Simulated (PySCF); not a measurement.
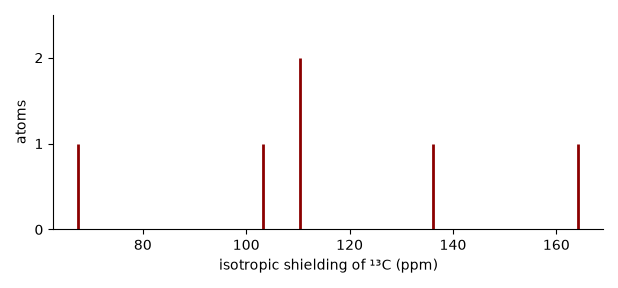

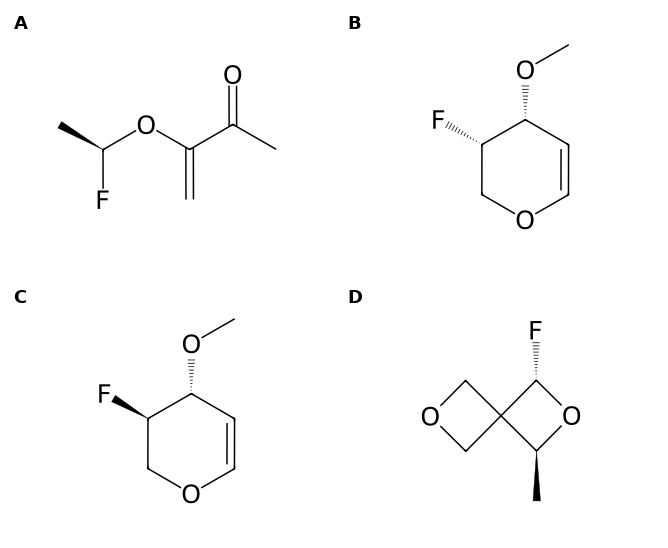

The sticks are computed shieldings of one of the molecules, for one fixed geometry (PBE0-D3(BJ)/def2-SVP) with near-equal lines merged to their mean. Low shielding means a high chemical shift. Method: GIAO PBE0/pcSseg-1 NMR shielding, non-relativistic, gas phase (PySCF 2.14.0).

Match the spectrum to a structure.

Answer. D, `C[C@@H]1O[C@@H](F)C12COC2`. Its 6 C atoms give lines at 67.5, 103.2, 110.4 (2 atoms), 136.1, 164.3 ppm.

Time and hardware: 4 timed runs behind this (PBE0/pcSseg-1 NMR shielding; inputs of 18 atoms) needed 82 s to 2.2 min of wall time each, on one thread of Intel Xeon at 2.5 GHz. The hosts were shared with other jobs.
